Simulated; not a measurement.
**What other settings do to the phonons of NaF(001) slab, 2 layers**

Which inputs matter for the phonons of NaF(001) slab, 2 layers, and which break the run?

Main program and level: unnamed code; DFT PBEsol, scalar-relativistic, plane waves, PAW; PAW set soft_1.

**1. The starting structure**

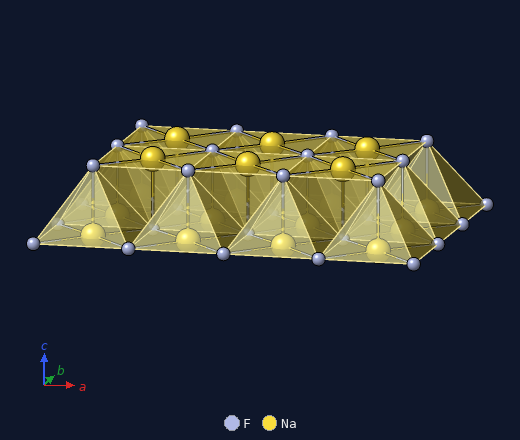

Start, viewed slightly off an axis; fluorine light blue, sodium yellow. 3×2×1 cells are drawn. Some periodic images of atoms are drawn too.

The cell holds 4 atoms: 2 F and 2 Na. Cell: a = 3.192 Å, b = 3.192 Å, c = 28.430 Å, α = 90.0°, β = 90.0°, γ = 90.0°. Vacuum lies along c.

**2. Modes at Γ**

The cell comes from relaxations at this level that are not shown. The zone centre comes first: it holds the modes that light can see, as far as symmetry allows. The response to a homogeneous field gives the Born charges and the dielectric tensor.

Contents of input.yaml:

```yaml
crystal:
  lattice:
    - [2.257126098, 2.257126098, 0.0]
    - [-2.257126098, 2.257126098, 0.0]
    - [0.0, 0.0, 28.42996954]
  atoms:
    - { symbol: F, position: [0.5, 0.5, 0.227931152] }
    - { symbol: F, position: [0.0, 0.0, 0.3107609482] }
    - { symbol: Na, position: [0.0, 0.0, 0.228842049] }
    - { symbol: Na, position: [0.5, 0.5, 0.3098500512] }
  periodic: [true, true, false]
kpoints:
  mp_grid: { grid: [8, 8, 1] }
hamiltonian:
  xc: pbesol
  pseudopotentials: { kind: paw, paw: { folder: soft_1 }, xc_functional: pbe }
scf:
  occupations: { method: fixed }
output:
  eigenvalues: true
phonons:
  method: dfpt
  dielectric: true
```

Run with:

```bash
$ dft run input.yaml --threads 8 --pin off --max-ram 16384MiB --backend cpu --events-out ev --progress --plain --runs-dir out
```

Numbers of over 12 decimals in the logs are rounded to 6 here.

The log of the run:

```text
Warning: phonons.dielectric: true without phonons.rigid_motions: the static dielectric tensor ε⁰ will be withheld (ε∞, Z* and the rows of modes are given); for a crystal or a slab, whose only rigid motions are the translations, set phonons.rigid_motions: translations
Warning: crystal.symmetry: narrowed to the stabiliser of the run's FFT grids — unitary ops 16 → 8. A phonons.method: dfpt run fills in the rows of the dynamical matrix that it does not solve by its symmetry operations, which is exact only for operations that map its FFT grids onto themselves: filled in by any other, the frequencies could depend on the order in which like atoms are typed, or, by more than the grids' own error, on where the crystal sits among the grids' points. Excluded: 8 operations. The run can therefore solve more perturbations, solve them on more k-points, or both, and cost more. [rest of the remark cut]
Engine: dft, aarch64-unknown-linux-gnu
Pseudopotentials: kind: paw
Pseudopotential: F, paw, valence charge 7, recommended cutoff 420 eV (normal), soft_1/F.paw
Pseudopotential: Na, paw, valence charge 9, recommended cutoff 420 eV (normal), soft_1/Na.paw
Functional definition: PBEsol
  exchange = pbesol_x
  correlation = pbesol_c
Crystal: 4 atoms, lattice volume = 289.680 Å³
Basis set: ecut = 420 eV, 5695 PW (Γ), exchange–correlation on 48×48×384 points (8 copies of the dense FFT grid, shifted against one another)
Bands: 20, of which v1, the nominal top of the filled ones, is band 16 counted from 1 (15 counted from 0)
Symmetry: 16 space group operations
k-points: 21 of 64 (irreducible under 2 space group operations, time reversal used)
Non-local potential: F, projectors of the file, l = 0: 2, l = 1: 2, l = 2: 1
Non-local potential: Na, projectors of the file, l = 0: 3, l = 1: 2, l = 2: 1
PAW form: soft (Blöchl's): semilocal exchange-correlation on the pseudo side does not see the compensation charge
PAW frozen core: F, regenerated for the run's functional, and the local potential with it (the file was generated under x = pbe(κ = 0.804, μ = 0.219515), c = pbe(β = 0.066725))
PAW frozen core: Na, regenerated for the run's functional, and the local potential with it (the file was generated under x = pbe(κ = 0.804, μ = 0.219515), c = pbe(β = 0.066725))
PAW one-centre angular grid: F, 110 points (default); XC on 64 Gauss nodes
PAW one-centre angular grid: Na, 110 points (default); XC on 64 Gauss nodes
Initial density: superposition of atomic densities (neutral atoms: chi_scale 0, normalization atom)
Initial wavefunctions: pseudopotential atomic-orbital guess
Functional: x = pbesol(κ = 0.804, μ = 0.123457), c = pbesol(β = 0.046)
SCF iter   1: F=—  HF=-4559.883337 eV  |F-HF|=—  |Δ(HF+E_count)|=         —  Δρ=4.51e-2  dr2=6.82e0  ethr=3.10e-3  ⟨swp⟩=6.0  Hψ=1932  notcnv=0  defer=41
preconditioner: auto → none  [insulator: Δε(μ)=9.002 eV  Ē_g=22.508 eV  n_scr=16 (ndim 8)  ℏωp=11.5 eV  f_vac=0.749  ε∞_Penn≈1.3]
SCF iter   2: F=—  HF=-4557.891118 eV  |F-HF|=—  |Δ(HF+E_count)|=    1.99e0  Δρ=3.43e-2  dr2=1.48e0  ethr=3.10e-3  ⟨swp⟩=4.0  Hψ=1164  notcnv=0  defer=37
SCF iter   3: F=—  HF=-4557.514720 eV  |F-HF|=—  |Δ(HF+E_count)|=   3.76e-1  Δρ=6.13e-3  dr2=1.45e-1  ethr=3.10e-3  ⟨swp⟩=2.1  Hψ=746  notcnv=0  defer=36
SCF iter   4: F=—  HF=-4557.489437 eV  |F-HF|=—  |Δ(HF+E_count)|=   2.53e-2  Δρ=2.04e-3  dr2=6.08e-3  ethr=4.54e-4  ⟨swp⟩=3.0  Hψ=765  notcnv=0  defer=42
SCF iter   5: F=—  HF=-4557.488474 eV  |F-HF|=—  |Δ(HF+E_count)|=   9.63e-4  Δρ=1.75e-4  dr2=7.20e-5  ethr=1.90e-5  ⟨swp⟩=3.5  Hψ=941  notcnv=0  defer=42
SCF iter   6: F=—  HF=-4557.488512 eV  |F-HF|=—  |Δ(HF+E_count)|=   3.87e-5  Δρ=4.90e-5  dr2=4.08e-6  ethr=2.25e-7  ⟨swp⟩=3.0  Hψ=799  notcnv=0  defer=42
SCF iter   7: F=—  HF=-4557.488512 eV  |F-HF|=—  |Δ(HF+E_count)|=   2.09e-7  Δρ=1.22e-5  dr2=2.77e-7  ethr=1.27e-8  ⟨swp⟩=2.0  Hψ=699  notcnv=0  defer=42
SCF iter   8: F=—  HF=-4557.488591 eV  |F-HF|=—  |Δ(HF+E_count)|=   7.87e-5  Δρ=1.49e-6  dr2=6.21e-9  ethr=8.64e-10  ⟨swp⟩=3.2  Hψ=774  notcnv=0  defer=42
SCF iter   9: F=—  HF=-4557.488591 eV  |F-HF|=—  |Δ(HF+E_count)|=   2.27e-9  Δρ=2.66e-7  dr2=2.42e-10  ethr=1.94e-11  ⟨swp⟩=2.8  Hψ=658  notcnv=0  defer=42
SCF iter  10: F=-4557.488591 eV  HF=-4557.488591 eV  |F-HF|=2.55e-11  |Δ(HF+E_count)|=  2.73e-12  Δρ=6.06e-8  dr2=1.19e-11  ethr=1.00e-12  ⟨swp⟩=15.2  Hψ=3236  notcnv=0
SCF 1 converged in 10 iterations: F = -4557.488591 eV  dr2 = 1.19e-11
  greatest PAW one-centre occupation: 0.999 electrons in one spin orbital (limit 2), on the Na atom at site 3 (counted from 0), in its partial waves of l = 0
DFPT response loops at Γ: preconditioner auto → none (the input reference at scf.mixing.eps_inf says where Resta's filter doesn't serve); β = 0.50; Broyden in place of MSR1
SCF converged after 10 iterations
Free energy (F): -4557.488591 eV
Harris-Foulkes:  -4557.488591 eV  (|F-HF|=2.55e-11)
Internal energy: -4557.488591 eV  (E = F + TS)
E sigma→0 (E₀):  -4557.488591 eV
Fermi energy:    -6.831159 eV
--- Per-component energies (eV) ---
  E_band       = -716.256493
  E_kinetic    = 623.900558
  E_local      = -55658.645631  (includes V_loc(G=0)·N_el)
  E_nonlocal   = 732.753481
  E_hartree    = 27109.084006
  E_xc         = -226.592188
  E_vxc        = -292.623965  (∫ρ·V_xc dr)
  E_paw        = -962.765832  (= ΣΔE_a)
  E_vpaw       = -339.810848  (= ΣTr[D̂ρ^β])
  E_aug_tail   = 0.001439  (compensation charges beyond the density's cutoff)
  E_ewald      = 23824.581304
  E_core_change = 0.194273  (= ΣΔE_core)
  E_smearing   = -0.000000  (= −TS)
  E_closure    = 0.000000  (closes the sum)
  Σ components = -4557.488591   (vs F -4557.488591, Δ=0.00e0)
--- Band table (eV; the first three rows and the last of 21) ---
  k-point 0: bands = [... 12 lower, -7.0251, -7.0251, -6.8312, -6.8312, -1.0622 (-1.0623°), -0.5779 (-0.5789°), 0.3104, 0.4726]
  k-point 1: bands = [... 12 lower, -7.0268, -7.0102, -6.9972, -6.8477, -0.7693 (-0.7694°), -0.3561 (-0.3571°), 0.5551, 0.7020]
  k-point 2: bands = [... 12 lower, -7.2961, -7.0277, -6.9959, -6.8907, 0.0265 (0.0263°), 0.2998 (0.2990°), 1.2754, 1.3867]
  k-point 20: bands = [... 12 lower, -7.4502, -7.4502, -7.0802, -7.0802, 5.7327, 5.7327, 6.1103, 6.1103]
  ° read free of the cell's end (the report's vacuum.weakly_bound_levels)
--- Phonons (Γ-DFPT): 8 representative perturbations + reference, on 21 of 64 k-points (Σ response iterations 30) ---
  ASR residual: 3.449e-3 → 0.000e0 eV/Å²; symmetrization residual: 4.339e-6 eV/Å²
  The last average, over the group as it would stand without the narrowing to the FFT grids, took up to 4.002e-5 eV/Å² of the zone centre's force constants
  ASR residual per site (eV/Å²): 1.27e-3 1.46e-3 3.45e-3 3.28e-3
  Γ frequencies (cm⁻¹): 0.00 0.00 0.00 102.48 102.48 185.81 266.83 285.08 285.08 290.97 290.97 335.56
  ε∞ (high-frequency dielectric tensor):
        1.156805     0.000000     0.000000
        0.000000     1.156805     0.000000
        0.000000     0.000000     1.089125
  α∞ (the layer's polarisability for a field applied outside it; Å, Gaussian; ε∞ is over the cell's 28.430 Å):
        0.354752     0.000000     0.000000
        0.000000     0.354752     0.000000
        0.000000     0.000000     0.201635
  ε⁰ (static dielectric tensor): not given — the deck does not say what the cell's rigid motions are, and on a molecule in a box or a wire the rigid rotations would enter the sum over the modes at Γ. For a crystal or a slab, whose only rigid motions are the translations, set phonons.rigid_motions: translations.
  Born effective charges Z* (e; rows j = field, columns β = displacement):
    site 0:
        -1.02021   -0.00000    0.00000
         0.00000   -1.02021    0.00000
        -0.00000    0.00000   -0.52677
    site 1:
        -1.02021   -0.00000    0.00000
         0.00000   -1.02021    0.00000
         0.00000   -0.00000   -0.52677
    site 2:
         1.02021    0.00000    0.00000
        -0.00000    1.02021    0.00000
         0.00000    0.00000    0.52677
    site 3:
         1.02021    0.00000    0.00000
        -0.00000    1.02021    0.00000
         0.00000    0.00000    0.52677
  Z* charge neutrality: 7.494e-5 e pre-enforcement
  k-mesh period / interband length: 25.5 Å / 0.82 Å = 31.08 at k = (0.0000, 0.0000, 0.0000), direct gap 5.769 eV — 14 or more, which is no proof of convergence; an axis of the mesh has one division: compare the results on two meshes, or along an axis of vacuum in a longer cell
  optical modes at Γ without the LO–TO term, one row a degenerate level:
      ω (cm⁻¹)  modes    IR ((D/Å)²/amu)
        102.48      2             0.0000
        185.81      1             0.0000
        266.83      1             0.0000
        285.08      2             9.2337
        290.97      2             0.0000
        335.56      1             1.2308
```

Elapsed: 16 s, on 8 threads of Arm Neoverse V2, shared host; peak memory 1 GiB; 1.8 min of CPU time.

Numbers from this step:

| Quantity | Value |
| --- | --- |
| gap on the k-mesh | 5.769 eV |
| sum-rule residual before enforcement | 0.003449 eV/Å² |
| miss of the charge sum rule | 7.49e-5 e |
| point group | 4/mmm |
| area per atom | 2.547 Å² |
| highest optical mode at the zone centre (no LO-TO term) | 335.6 cm⁻¹ |
| lowest optical zone-centre mode | 102.5 cm⁻¹ |
| largest Born charge (third of the trace) | -0.8557 e |

Without the LO-TO term. Patterns of degenerate modes are one choice out of their space. The modes at Γ (shares of kinetic energy by element, %):

```tsv
mode	frequency (cm⁻¹)	symmetry	F %	Na %
1	0.0	acoustic	45	55
2	0.0	acoustic	45	55
3	0.0	acoustic	45	55
4	102.5	Eg	44	56
5	102.5	Eg	44	56
6	185.8	A1g	37	63
7	266.8	A1g	63	37
8	285.1	Eu	55	45
9	285.1	Eu	55	45
10	291.0	Eg	56	44
11	291.0	Eg	56	44
12	335.6	A2u	55	45
```

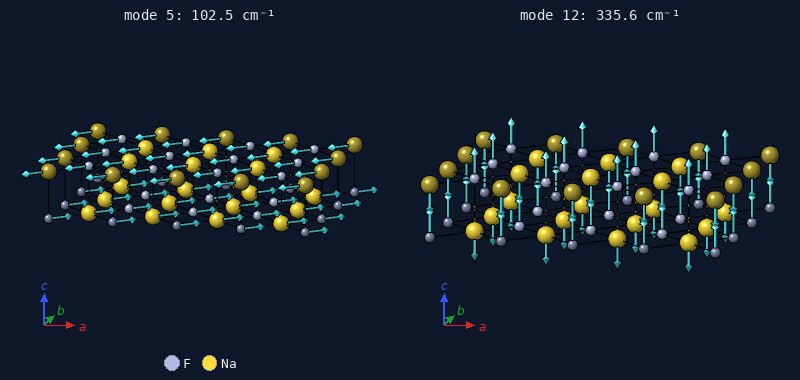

Displacement patterns of modes 5 and 12 at Γ; arrows are exaggerated. 3×2×1 cells are drawn. Some periodic images of atoms are drawn too.

Before it was imposed, the acoustic sum rule was missed by 0.0034 eV/Å² and the charge sum rule by 7.5e-5 e. Small misses are needed for a sound result but don't prove that mesh and cutoff are converged. The lowest optical mode is real, 102 cm⁻¹.

**3. Response at finite wavevector**

Stability and thermal properties need the whole zone. Linear response on a 4×4×1 q mesh gives force constants as far as a supercell of that size would.

Edit input.yaml of step 2 so:

```diff
@@ -22,2 +22,7 @@
   method: dfpt
-  dielectric: true
+  dielectric: false
+  qmesh: [4, 4, 1]
+  temperatures: { t_max: 1000, t_step: 50 }
+  qpath:
+    path: [[0.0, 0.0, 0.0], [0.0, 0.5, 0.0], [0.5, 0.5, 0.0], [0.0, 0.0, 0.0]]
+    npoints: 10
```

The log of the run:

```text
[...]
Crystal: 4 atoms, lattice volume = 289.680 Å³
Basis set: ecut = 420 eV, 5695 PW (Γ), exchange–correlation on 48×48×384 points (8 copies of the dense FFT grid, shifted against one another)
Bands: 20, of which v1, the nominal top of the filled ones, is band 16 counted from 1 (15 counted from 0)
Symmetry: 16 space group operations
k-points: 15 of 64 (irreducible under 8 space group operations)
[...]
SCF iter   1: F=—  HF=-4559.883897 eV  |F-HF|=—  |Δ(HF+E_count)|=         —  Δρ=4.50e-2  dr2=6.81e0  ethr=3.10e-3  ⟨swp⟩=6.1  Hψ=1369  notcnv=0  defer=29
[...]
SCF iter  11: F=-4557.488591 eV  HF=-4557.488591 eV  |F-HF|=3.64e-11  |Δ(HF+E_count)|=  4.27e-11  Δρ=7.40e-9  dr2=1.42e-13  ethr=1.00e-12  ⟨swp⟩=14.7  Hψ=2166  notcnv=0
SCF 1 converged in 11 iterations: F = -4557.488591 eV  dr2 = 1.42e-13
[...]
NSCF: frozen V_eff on 15 k-points
[...]
DFPT response loops at q = (0, 0, 0) (fractional): preconditioner auto → none (the input reference at scf.mixing.eps_inf says where Resta's filter doesn't serve); β = 0.50; Broyden in place of MSR1
[...]
SCF converged after 11 iterations
Free energy (F): -4557.488591 eV
[...]
Internal energy: -4557.488591 eV  (E = F + TS)
E sigma→0 (E₀):  -4557.488591 eV
Fermi energy:    -6.831168 eV
[...]
--- Band table (eV; the first three rows and the last of 15) ---
  k-point 0: bands = [... 12 lower, -7.0251, -7.0251, -6.8312, -6.8312, -1.0622 (-1.0623°), -0.5779 (-0.5789°), 0.3104, 0.4726]
  k-point 1: bands = [... 12 lower, -7.0268, -7.0102, -6.9972, -6.8477, -0.7693 (-0.7694°), -0.3561 (-0.3571°), 0.5551, 0.7020]
  k-point 2: bands = [... 12 lower, -7.2961, -7.0277, -6.9959, -6.8907, 0.0265 (0.0263°), 0.2998 (0.2990°), 1.2754, 1.3867]
  k-point 14: bands = [... 12 lower, -7.4503, -7.4503, -7.0803, -7.0803, 5.7327, 5.7327, 6.1103, 6.1103]
  ° read free of the cell's end (the report's vacuum.weakly_bound_levels)
--- Phonons (Γ-DFPT): 8 representative perturbations + reference (Σ response iterations 32) ---
  ASR residual: 3.420e-3 → 0.000e0 eV/Å²; symmetrization residual: 8.505e-6 eV/Å²
[...]
ASR residual per site (eV/Å²): 1.18e-3 1.37e-3 3.42e-3 3.25e-3
[...]
--- Phonons (arbitrary-q DFPT): 6 irreducible q on the 4×4×1 mesh ---
  q = [0.0000, 0.0000, 0.0000] (star 1, of the zone-centre solve; hermiticity 4.06e-6, symmetrization 1.19e-12, taken by the last average 9.49e-6): -0.00 -0.00 -0.00 102.48 102.48 185.81 266.82 285.08 285.08 290.97 290.97 335.56
  q = [0.0000, 0.2500, 0.0000] (star 4, 8 solved perturbations in 416 linear systems a pass and spin channel, the states on 64 of 64 k-point pairs; hermiticity 1.82e-6, symmetrization 4.63e-10, taken by the last average 6.51e-6): 54.33 107.19 140.21 151.30 190.77 199.88 216.42 218.30 264.82 267.92 329.67 378.47
[...]
q = [0.2500, 0.2500, 0.0000] (star 4, 12 solved perturbations on 36 of 64 k-point pairs; hermiticity 2.57e-6, symmetrization 2.68e-10, taken by the last average 5.37e-6): 71.58 123.12 171.83 181.70 183.78 188.79 225.47 233.77 287.71 295.48 302.65 334.55
[...]
sum rule: each row above includes the acoustic sum rule's correction from the zone centre's row sums; it moved no ω² by more than (6.36 cm⁻¹)²
  mesh force constants: q→R imaginary residual 1.37e-18; ASR residual 3.420e-3 → 0.000e0 eV/Å²; symmetrization residual 8.882e-16 eV/Å²
  interpolated dispersion: 31 rows × 12 modes
  density of states and harmonic sums: on the 20×20×1 q-mesh, interpolated from the force constants of a 4×4×1 supercell (no non-analytic term)
  largest difference from the sums on the solved wave vectors: F 4.73e-2 eV, S 6.11e-5 and C_V 1.38e-5 eV/K
  zero-point energy: 0.159868 eV/cell   skipped modes (ω ≤ 0): 5, of them read as no rigid motion or as one in doubt: 2 (2.000e-2 modes/cell left out, lowest -8.67 cm⁻¹)   left out of the sums: 2.29e-3 of the cell's modes: C_V's classical limit lies that fraction below 3 k_B per atom; for a crystal, a wire or a layer, F and S can be off by more, and a phonons.interpolated_qmesh denser along its periods is the remedy for the sampling
```

Wall time 2 min (8 threads); peak memory 1.4 GiB.

Numbers from this step:

- sum-rule residual before enforcement: 0.003420 eV/Å²
- lowest frequency on the path: -8.667 cm⁻¹
- highest frequency on the path or at a solved wavevector: 384.7 cm⁻¹
- lowest mode on the q mesh (acoustic modes at Γ apart): 54.33 cm⁻¹

Frequencies (cm⁻¹) solved at each irreducible wavevector; negative means imaginary. Frequencies by wavevector, by row:

```tsv
q in reciprocal lattice units	star	mode 1	mode 2	mode 3	mode 4	mode 10	mode 11	mode 12
0 0 0	1	0	0	0	102.5	291	291	335.6
0 0.25 0	4	54.3	107.2	140.2	151.3	267.9	329.7	378.5
0 -0.5 0	2	133.7	133.7	179	179	282	322.3	322.3
0.25 0.25 0	4	71.6	123.1	171.8	181.7	295.5	302.6	334.6
0.25 -0.5 0	4	120.8	120.8	165.2	165.2	288.5	306.9	306.9
-0.5 -0.5 0	1	109.1	109.1	173.7	173.7	305.6	314.3	314.3
```

Symmetry leaves 6 wavevectors to solve. The lowest mode among them, the acoustic zeros apart, lies at q = (0, 0.25, 0) and is real, 54.3 cm⁻¹. Between them the interpolated path dips to 9i cm⁻¹.

**4. Test: a larger cell**

The change under test: a larger cell. A larger cell should soften most modes. Against the base run the input also has a 2×2×1 q mesh and a cap on SCF iterations.

input.yaml, the sections that differ from step 3:

```yaml
crystal:
  lattice:
    - [2.3925536638, 2.3925536638, 0.0]
    - [-2.3925536638, 2.3925536638, 0.0]
    - [0.0, 0.0, 30.1357677124]
  atoms:
    - { symbol: F, position: [0.5, 0.5, 0.227931152] }
    - { symbol: F, position: [0.0, 0.0, 0.3107609482] }
    - { symbol: Na, position: [0.0, 0.0, 0.228842049] }
    - { symbol: Na, position: [0.5, 0.5, 0.3098500512] }
  periodic: [true, true, false]
scf:
  occupations: { method: fixed }
  max_iter: 90
phonons:
  method: dfpt
  dielectric: false
  qmesh: [2, 2, 1]
  temperatures: { t_max: 1000, t_step: 50 }
  qpath:
    path: [[0.0, 0.0, 0.0], [0.0, 0.5, 0.0], [0.5, 0.5, 0.0], [0.0, 0.0, 0.0]]
    npoints: 10
# kpoints, hamiltonian, output: as in step 3
```

The log of the run:

```text
[...]
Crystal: 4 atoms, lattice volume = 345.013 Å³
Basis set: ecut = 420 eV, 6725 PW (Γ), exchange–correlation on 48×48×432 points (8 copies of the dense FFT grid, shifted against one another)
Bands: 20, of which v1, the nominal top of the filled ones, is band 16 counted from 1 (15 counted from 0)
Symmetry: 16 space group operations
k-points: 15 of 64 (irreducible under 8 space group operations)
[...]
SCF iter   1: F=—  HF=-4559.676353 eV  |F-HF|=—  |Δ(HF+E_count)|=         —  Δρ=4.15e-2  dr2=7.02e0  ethr=3.10e-3  ⟨swp⟩=5.8  Hψ=1303  notcnv=0  defer=28
[...]
SCF iter  10: F=-4557.298883 eV  HF=-4557.298883 eV  |F-HF|=2.55e-11  |Δ(HF+E_count)|=  1.09e-11  Δρ=1.33e-8  dr2=3.45e-13  ethr=1.00e-12  ⟨swp⟩=14.7  Hψ=2254  notcnv=0
SCF 1 converged in 10 iterations: F = -4557.298883 eV  dr2 = 3.45e-13
[...]
SCF converged after 10 iterations
Free energy (F): -4557.298883 eV
[...]
Internal energy: -4557.298883 eV  (E = F + TS)
E sigma→0 (E₀):  -4557.298883 eV
Fermi energy:    -6.744090 eV
[...]
--- Band table (eV; the first three rows and the last of 15) ---
  k-point 0: bands = [... 12 lower, -6.9012, -6.9012, -6.7441, -6.7441, -1.3373 (-1.3373°), -0.6714 (-0.6717°), 0.1849, 0.3721]
  k-point 1: bands = [... 12 lower, -6.8984, -6.8806, -6.8329, -6.7532, -1.0566 (-1.0566°), -0.4691 (-0.4694°), 0.3998, 0.5780]
  k-point 2: bands = [... 12 lower, -7.0828, -6.8889, -6.8220, -6.7776, -0.2991 (-0.2991°), 0.1251 (0.1248°), 1.0360, 1.1920]
  k-point 14: bands = [... 12 lower, -7.2454, -7.2454, -6.8951, -6.8951, 4.7339, 4.7339, 5.2993, 5.2993]
  ° read free of the cell's end (the report's vacuum.weakly_bound_levels)
[...]
ASR residual: 2.236e-3 → 0.000e0 eV/Å²; symmetrization residual: 9.034e-6 eV/Å²
[...]
ASR residual per site (eV/Å²): 3.10e-4 1.11e-3 2.24e-3 5.43e-4
[...]
--- Phonons (arbitrary-q DFPT): 3 irreducible q on the 2×2×1 mesh ---
[...]
interpolated dispersion: 31 rows × 12 modes
[...]
```

Elapsed: 51 s, on 8 threads; peak memory 1.3 GiB; 6.2 min of CPU time.

The run finished. A setting was moved off its sound value on purpose, so it serves as a test and not as the result.

The fault put into the input: a cell 6 % too long on each side.

**5. What came out**

```
highest optical mode at the zone centre (no LO-TO term), base : 336 cm⁻¹
lowest optical zone-centre mode, base                         : 102 cm⁻¹
```

What this shows: With a larger cell the modes at Γ move by up to 115.4 cm⁻¹, and the result is not to be trusted. In a sheet or slab the interpolated bending branch near Γ is rough, since the rotational sum rule isn't imposed. The interpolation holds no dipole term, so the longitudinal optical branches lack the steep rise from Γ that a polar sheet shows. Dielectric tensors refer to the cell with its vacuum. The PAW files were made for PBE and serve the other functionals too. The starting cell was built on a prototype and not taken from a measurement. These are harmonic frequencies at zero temperature: anharmonic shifts, linewidths and thermal expansion are left out.

[Logs are printed without paths, hosts, clocks, repeated set-up lines and the standing remarks that a program may print on its own settings, such as how far it seeks lower states.]

[Hosts, paths, dates, database ids (printed as entryN), source tags and the programs' standing remarks are cut or masked in the printed files.]
